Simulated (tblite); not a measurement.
## C$_{2}$H$_{3}$Cl$_{3}$: geometry relaxation

The run: geometry relaxation of C$_{2}$H$_{3}$Cl$_{3}$, SMILES ClCC(Cl)Cl. Method and program: GFN2-xTB geometry optimisation, gas phase (tblite 0.8.0).

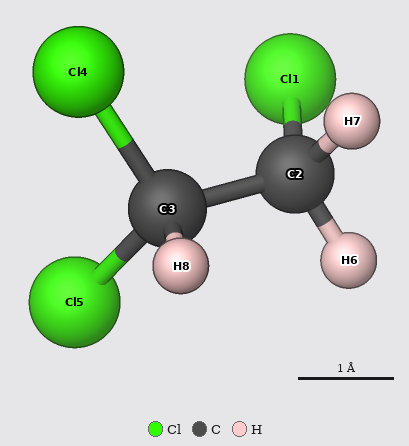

*The starting structure (ball-and-stick view, seen at a tilt; atoms are numbered from 1 in the order of the input).*

**The input**
```
{"job": {"xc": "GFN2-xTB", "basis": "xTB", "kind": "relax"}, "charge": 0, "multiplicity": 1}
Cl     1.788500     0.333900    -1.132600
C      0.730900    -0.246500     0.181800
C     -0.732000     0.109200     0.043000
Cl    -1.009300     1.882300     0.043000
Cl    -1.471000    -0.612900    -1.409300
H      0.853400    -1.338800     0.233300
H      1.137700     0.166000     1.118700
H     -1.289000    -0.283800     0.897500
```

The first line tells a small driver script what to run in tblite; the rest is the geometry in Å.

Hardware: 1 CPU thread, shared host.

Launch command:
```bash
OMP_NUM_THREADS=1 python <driver script> task.json out
```

**The program's output**
```
step      E/eV     max force
  0    -529.26247    0.683
  1    -529.27144    0.252
  2    -529.27617    0.210
  3    -529.28169    0.275
  4    -529.28627    0.212
  5    -529.28910    0.176
  6    -529.29119    0.118
  7    -529.29304    0.143
  8    -529.29452    0.118
  9    -529.29559    0.099
 10    -529.29634    0.097
 11    -529.29685    0.074
 12    -529.29717    0.058
 13    -529.29739    0.038
 14    -529.29739    0.038
 15    -529.29747    0.030
 16    -529.29759    0.020
 17    -529.29760    0.017
 18    -529.29765    0.011
 19    -529.29765    0.008
 20    -529.29766    0.006
 21    -529.29766    0.005
 22    -529.29767    0.004
 23    -529.29767    0.004
```

**Trajectory as extended XYZ (Å, eV, eV/Å), 12 frames, from step=0 to step=23**
```
8
Properties=species:S:1:pos:R:3:forces:R:3 step=0 energy=-529.26247
Cl    1.7885    0.3339   -1.1326   -0.2790   0.0350   0.0030
C     0.7309   -0.2465    0.1818    0.4200  -0.2800   0.4600
C    -0.7320    0.1092    0.0430   -0.1450   0.1540  -0.0370
Cl   -1.0093    1.8823    0.0430    0.1640  -0.2570  -0.0650
Cl   -1.4710   -0.6129   -1.4093    0.1620   0.0760   0.0310
H     0.8534   -1.3388    0.2333   -0.1520   0.2120  -0.1640
H     1.1377    0.1660    1.1187   -0.2010   0.0660  -0.2520
H    -1.2890   -0.2838    0.8975    0.0300  -0.0070   0.0240
8
Properties=species:S:1:pos:R:3:forces:R:3 step=2 energy=-529.27617
Cl    1.7779    0.3352   -1.1323   -0.2070   0.0340  -0.0060
C     0.7397   -0.2530    0.1928   -0.1220   0.0480  -0.0510
C    -0.7335    0.1127    0.0433    0.1070  -0.0650   0.0880
Cl   -1.0029    1.8737    0.0404    0.1430  -0.0780  -0.0560
Cl   -1.4646   -0.6102   -1.4086    0.1400   0.0350  -0.0210
H     0.8483   -1.3350    0.2276   -0.0640  -0.1110  -0.0740
H     1.1322    0.1701    1.1138   -0.0090   0.1390   0.1050
H    -1.2880   -0.2840    0.8984    0.0110  -0.0030   0.0160
8
Properties=species:S:1:pos:R:3:forces:R:3 step=4 energy=-529.28627
Cl    1.7506    0.3398   -1.1333   -0.0700   0.0680  -0.0890
C     0.7401   -0.2567    0.2013   -0.1670   0.0780  -0.1040
C    -0.7277    0.1106    0.0502    0.0210  -0.1450   0.0530
Cl   -0.9846    1.8601    0.0334    0.0900   0.1650  -0.0180
Cl   -1.4467   -0.6050   -1.4100    0.0830  -0.0380  -0.0690
H     0.8382   -1.3392    0.2164    0.0240  -0.1060   0.0520
H     1.1257    0.1846    1.1164    0.0560   0.0060   0.1250
H    -1.2866   -0.2848    0.9011   -0.0370  -0.0280   0.0510
8
Properties=species:S:1:pos:R:3:forces:R:3 step=6 energy=-529.29119
Cl    1.7308    0.3464   -1.1391   -0.0420   0.0550  -0.0700
C     0.7354   -0.2571    0.2042    0.0390  -0.0330   0.0350
C    -0.7260    0.1036    0.0556   -0.1040   0.0170  -0.0270
Cl   -0.9689    1.8609    0.0285    0.0530   0.0950   0.0100
Cl   -1.4318   -0.6043   -1.4144    0.0450  -0.0490  -0.0380
H     0.8339   -1.3446    0.2131    0.0590   0.0480   0.0880
H     1.1239    0.1914    1.1217    0.0150  -0.1120  -0.0340
H    -1.2883   -0.2870    0.9058   -0.0650  -0.0210   0.0350
8
Properties=species:S:1:pos:R:3:forces:R:3 step=8 energy=-529.29452
Cl    1.7154    0.3545   -1.1475   -0.0620   0.0090   0.0100
C     0.7325   -0.2581    0.2060    0.0550  -0.0350   0.0370
C    -0.7308    0.0998    0.0579   -0.0310   0.0990  -0.0130
Cl   -0.9554    1.8683    0.0263    0.0170  -0.0680   0.0200
Cl   -1.4193   -0.6076   -1.4200    0.0130  -0.0160   0.0190
H     0.8360   -1.3458    0.2179    0.0570   0.0720   0.0500
H     1.1249    0.1879    1.1241    0.0040  -0.0920  -0.0740
H    -1.2942   -0.2895    0.9106   -0.0540   0.0300  -0.0480
8
Properties=species:S:1:pos:R:3:forces:R:3 step=10 energy=-529.29634
Cl    1.7037    0.3595   -1.1517   -0.0420  -0.0070   0.0240
C     0.7318   -0.2593    0.2071   -0.0290   0.0160  -0.0220
C    -0.7340    0.1021    0.0589    0.0580   0.0060   0.0160
Cl   -0.9473    1.8696    0.0265   -0.0090  -0.0590   0.0140
Cl   -1.4120   -0.6106   -1.4220   -0.0080   0.0060   0.0280
H     0.8412   -1.3437    0.2240    0.0320  -0.0150   0.0020
H     1.1267    0.1807    1.1226    0.0350   0.0000   0.0120
H    -1.3010   -0.2887    0.9100   -0.0360   0.0530  -0.0730
8
Properties=species:S:1:pos:R:3:forces:R:3 step=12 energy=-529.29717
Cl    1.6958    0.3614   -1.1524   -0.0030   0.0040  -0.0100
C     0.7311   -0.2598    0.2076   -0.0030   0.0010   0.0060
C    -0.7328    0.1036    0.0599    0.0240  -0.0460  -0.0020
Cl   -0.9441    1.8666    0.0273   -0.0140   0.0190   0.0060
Cl   -1.4091   -0.6115   -1.4213   -0.0150   0.0030   0.0030
H     0.8452   -1.3432    0.2266    0.0080  -0.0360  -0.0150
H     1.1294    0.1775    1.1222    0.0350   0.0300   0.0350
H    -1.3064   -0.2853    0.9056   -0.0330   0.0260  -0.0220
8
Properties=species:S:1:pos:R:3:forces:R:3 step=14 energy=-529.29739
Cl    1.6933    0.3620   -1.1527    0.0070   0.0060  -0.0170
C     0.7310   -0.2600    0.2081    0.0240  -0.0140   0.0260
C    -0.7318    0.1030    0.0601   -0.0040  -0.0320  -0.0100
Cl   -0.9436    1.8660    0.0277   -0.0110   0.0290   0.0020
Cl   -1.4086   -0.6116   -1.4210   -0.0120   0.0000  -0.0060
H     0.8465   -1.3438    0.2268    0.0040  -0.0210  -0.0140
H     1.1309    0.1774    1.1228    0.0220   0.0220   0.0190
H    -1.3087   -0.2836    0.9036   -0.0300   0.0090   0.0010
8
Properties=species:S:1:pos:R:3:forces:R:3 step=16 energy=-529.29759
Cl    1.6936    0.3623   -1.1535   -0.0050  -0.0040   0.0060
C     0.7322   -0.2607    0.2094   -0.0010   0.0000   0.0010
C    -0.7318    0.1014    0.0597    0.0050   0.0070   0.0080
Cl   -0.9442    1.8673    0.0278   -0.0020  -0.0140   0.0010
Cl   -1.4094   -0.6116   -1.4213   -0.0020   0.0020   0.0010
H     0.8469   -1.3451    0.2260    0.0110  -0.0020  -0.0030
H     1.1324    0.1787    1.1238    0.0100   0.0020  -0.0030
H    -1.3106   -0.2829    0.9035   -0.0150   0.0080  -0.0100
8
Properties=species:S:1:pos:R:3:forces:R:3 step=18 energy=-529.29765
Cl    1.6933    0.3621   -1.1534   -0.0040  -0.0010   0.0020
C     0.7326   -0.2611    0.2101   -0.0040   0.0010  -0.0010
C    -0.7315    0.1014    0.0602   -0.0030   0.0020   0.0010
Cl   -0.9446    1.8667    0.0280    0.0030  -0.0030   0.0000
Cl   -1.4098   -0.6114   -1.4213    0.0050   0.0020   0.0030
H     0.8480   -1.3456    0.2253    0.0060   0.0080   0.0040
H     1.1338    0.1793    1.1239    0.0020  -0.0080  -0.0080
H    -1.3128   -0.2819    0.9026   -0.0060   0.0010  -0.0020
8
Properties=species:S:1:pos:R:3:forces:R:3 step=20 energy=-529.29766
Cl    1.6930    0.3620   -1.1532   -0.0010   0.0010  -0.0030
C     0.7325   -0.2611    0.2102   -0.0020   0.0010  -0.0010
C    -0.7316    0.1015    0.0604   -0.0040  -0.0040  -0.0010
Cl   -0.9446    1.8663    0.0280    0.0020   0.0060   0.0000
Cl   -1.4097   -0.6113   -1.4211    0.0040   0.0000  -0.0010
H     0.8487   -1.3454    0.2254    0.0020   0.0010   0.0040
H     1.1343    0.1790    1.1235    0.0020  -0.0040   0.0000
H    -1.3137   -0.2816    0.9022   -0.0030  -0.0020   0.0020
8
Properties=species:S:1:pos:R:3:forces:R:3 step=23 energy=-529.29767
Cl    1.6927    0.3621   -1.1534   -0.0030   0.0010  -0.0020
C     0.7323   -0.2611    0.2101    0.0010  -0.0010   0.0010
C    -0.7319    0.1013    0.0605    0.0010   0.0020   0.0010
Cl   -0.9443    1.8666    0.0281    0.0020   0.0000   0.0000
Cl   -1.4092   -0.6113   -1.4212    0.0010  -0.0010  -0.0030
H     0.8493   -1.3452    0.2258   -0.0010  -0.0020   0.0010
H     1.1348    0.1786    1.1233    0.0000   0.0020   0.0020
H    -1.3145   -0.2816    0.9022    0.0000   0.0000   0.0000
```

**Summary**

| quantity | value |
| --- | --- |
| outcome | converged |
| total energy | −529.2977 eV |
| peak memory | 0.18 GiB |

Run time: the GFN2-xTB geometry optimisation behind this (8 atoms in its input) took 0.14 s (wall time) on one thread of Intel Xeon at 2.6 GHz. The machine was shared with other jobs.
